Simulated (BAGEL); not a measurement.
# PBE0/aug-cc-pVDZ (density fitting with qzvpp-jkfit) run of SiHClO (SMILES O[Si]Cl)

Aim: the energy change on altering one bond length of SiHClO at PBE0/aug-cc-pVDZ (density fitting with qzvpp-jkfit), from 2 runs. 

The calculation is run with BAGEL 1.2.2.

19 further runs of the same task are left out: 1 that didn't finish, 18 set aside as unsound or not needed.

**1. The structure to begin with**

The species is SiHClO (4 atoms), meant as a singlet with charge 0. SMILES: `O[Si]Cl`. The shape is that of a PBE0-D4/def2-TZVP optimisation.

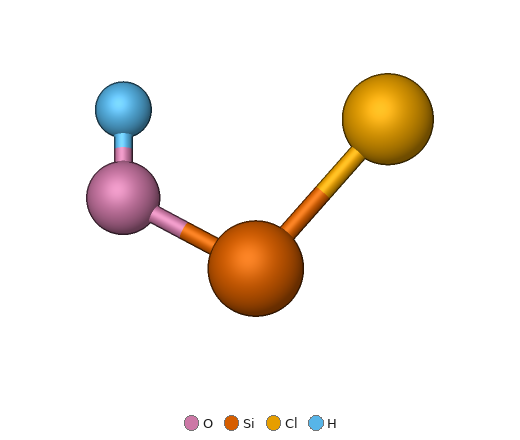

The structure, seen from a chosen angle (oxygen pink, silicon orange, chlorine amber, hydrogen blue).

**2. The energy at PBE0/aug-cc-pVDZ (density fitting with qzvpp-jkfit)**

Contents of calc.json:

```json
{ "bagel": [

{
  "title": "molecule",
  "basis": "aug-cc-pvdz.json",
  "df_basis": "qzvpp-jkfit",
  "angstrom": true,
  "geometry": [
    { "atom": "O", "xyz": [      -0.911800,       0.450200,      -0.308700 ] },
    { "atom": "Si", "xyz": [      -0.434200,      -0.789700,       0.647000 ] },
    { "atom": "Cl", "xyz": [       1.662300,      -0.701000,       0.421400 ] },
    { "atom": "H", "xyz": [      -0.260800,       0.980400,      -0.780000 ] }
  ]
},

{
  "title": "ks",
  "xc_func": "pbe0"
},

{
  "title": "print",
  "file": "orbitals.molden",
  "orbitals": true
}

]}
```

The basis set aug-cc-pVDZ is read from a file made from the Basis Set Exchange's data (not shown).

Started as:

```
$ BAGEL_NUM_THREADS=1 BAGEL calc.json > calc.out
```

Standard output:

```text
* using 1 threads per process

  ===============================================================
  ===============================================================

  *** Geometry ***

  { "atom" : "O", "xyz" : [     -1.723052,      0.850755,     -0.583358 ] },
  { "atom" : "Si", "xyz" : [     -0.820519,     -1.492317,      1.222653 ] },
  { "atom" : "Cl", "xyz" : [      3.141292,     -1.324698,      0.796331 ] },
  { "atom" : "H", "xyz" : [     -0.492841,      1.852687,     -1.473986 ] },

  Number of auxiliary basis functions:      351

  Since a DF basis is specified, we compute 2- and 3-index integrals:
    o Being stored without compression. Storage requirement is 0.021 GB

  Number of basis functions:       86
  Number of electrons      :       40

    * METHOD: MOLECULE                             0.12

  *** Kohn-Sham DFT ***

    * Removing 5923 points whose weight is below 1.00e-10
    * Grid points: 53701

  === Nuclear Repulsion ===
   131.4278282395

       - DIIS with orbital gradients will be used.

  === KS iteration (pbe0 / aug-cc-pvdz.json) ===
      0       -810.87015395          0.09359045           0.17
      1       -802.72359372          0.13409472           0.17
      2       -814.15211468          0.10933456           0.17
      3       -820.58088544          0.08625700           0.17
      4       -824.05865729          0.04152825           0.17
      5       -825.15326384          0.01013463           0.17
      6       -825.22290501          0.00787940           0.17
      7       -825.24567568          0.00236930           0.17
      8       -825.24769823          0.00031824           0.17
      9       -825.24777881          0.00008657           0.17
     10       -825.24778306          0.00001449           0.17
     11       -825.24778316          0.00000516           0.17
     12       -825.24778317          0.00000096           0.18
     13       -825.24778317          0.00000055           0.17
     14       -825.24778317          0.00000010           0.17
     15       -825.24778317          0.00000004           0.17
     16       -825.24778317          0.00000001           0.17
     17       -825.24778317          0.00000000           0.17
    * SCF iteration converged.

    * Permanent dipole moment:
           (    0.104614,    -0.278943,     0.214898) a.u.

    * METHOD: KS                                   3.32

    * METHOD: PRINT                                0.02

  ===============================================================
```

It took 3.6 s on 1 thread of Arm Neoverse V1, shared host; peak memory 0.24 GiB.

**3. The distorted shape at the same level**

Contents of dft.json:

```json
{ "bagel" : [

{
  "title" : "molecule",
  "basis" : "aug-cc-pvdz.json",
  "df_basis" : "qzvpp-jkfit",
  "angstrom" : true,
  "geometry" : [
    { "atom" : "O", "xyz" : [      -1.055074,       0.822154,      -0.595397 ] },
    { "atom" : "Si", "xyz" : [      -0.434200,      -0.789700,       0.647000 ] },
    { "atom" : "Cl", "xyz" : [       1.662300,      -0.701000,       0.421400 ] },
    { "atom" : "H", "xyz" : [      -0.404074,       1.352354,      -1.066697 ] }
  ]
},

{
  "title" : "ks",
  "xc_func" : "pbe0"
},

{
  "title" : "print",
  "file" : "orbitals.molden",
  "orbitals" : true
}

]}
```

The basis set aug-cc-pVDZ is read from a file made from the Basis Set Exchange's data (not shown).

Started as:

```
$ BAGEL_NUM_THREADS=1 BAGEL dft.json > dft.out
```

Standard output:

```text
* using 1 threads per process

  ===============================================================
  ===============================================================

  *** Geometry ***

  { "atom" : "O", "xyz" : [     -1.993801,      1.553646,     -1.125137 ] },
  { "atom" : "Si", "xyz" : [     -0.820519,     -1.492317,      1.222653 ] },
  { "atom" : "Cl", "xyz" : [      3.141292,     -1.324698,      0.796331 ] },
  { "atom" : "H", "xyz" : [     -0.763589,      2.555579,     -2.015765 ] },

  Number of auxiliary basis functions:      351

  Since a DF basis is specified, we compute 2- and 3-index integrals:
    o Being stored without compression. Storage requirement is 0.021 GB

  Number of basis functions:       86
  Number of electrons      :       40

    * METHOD: MOLECULE                             0.12

  *** Kohn-Sham DFT ***

    * Removing 5394 points whose weight is below 1.00e-10
    * Grid points: 54230

  === Nuclear Repulsion ===
   119.3410850676

       - DIIS with orbital gradients will be used.

  === KS iteration (pbe0 / aug-cc-pvdz.json) ===
      0       -811.52857723          0.08427908           0.19
      1       -804.98411661          0.11428791           0.17
      2       -793.68831067          0.12705162           0.18
      3       -809.19320970          0.13946285           0.18
      4       -823.72157581          0.04286021           0.18
      5       -818.84262207          0.10651145           0.20
      6       -823.77082355          0.06306743           0.19
      7       -824.55137138          0.03913078           0.18
      8       -825.17148434          0.00757425           0.19
      9       -825.19679709          0.00187307           0.18
     10       -825.19823120          0.00042906           0.18
     11       -825.19833456          0.00016041           0.18
     12       -825.19834550          0.00005858           0.18
     13       -825.19834689          0.00001307           0.18
     14       -825.19834702          0.00000260           0.19
     15       -825.19834702          0.00000082           0.19
     16       -825.19834702          0.00000033           0.19
     17       -825.19834702          0.00000016           0.19
     18       -825.19834702          0.00000005           0.18
     19       -825.19834702          0.00000005           0.18
     20       -825.19834702          0.00000001           0.19
     21       -825.19834702          0.00000000           0.18
    * SCF iteration converged.

    * Permanent dipole moment:
           (   -0.308164,     0.489359,    -0.368641) a.u.

    * METHOD: KS                                   4.30

    * METHOD: PRINT                                0.02

  ===============================================================
```

Wall time 4.8 s (1 thread of Arm Neoverse V1, shared host); peak memory 0.24 GiB.

**4. Summary of results**

Level: PBE0/aug-cc-pVDZ (density fitting with qzvpp-jkfit).

| quantity | value |
| --- | --- |
| first shape: total energy | -825.24778 Eh |
| first shape: dipole moment | 0.93 D |
| first shape: HOMO energy | -7.72 eV |
| first shape: LUMO energy | -2.14 eV |
| first shape: HOMO–LUMO gap | 5.57 eV |
| distorted shape: total energy | -825.19835 Eh |
| distorted shape: dipole moment | 1.74 D |
| distorted shape: HOMO energy | -8.18 eV |
| distorted shape: LUMO energy | -3.15 eV |
| distorted shape: HOMO–LUMO gap | 5.02 eV |
| energy change with the O1–Si2 bond stretched from 1.637 to 2.128 Å | 1.345 eV |

With the O1–Si2 bond stretched from 1.637 to 2.128 Å the energy rises by 1.35 eV (31 kcal/mol). The first shape isn't relaxed at this level, so the change isn't measured from a minimum.
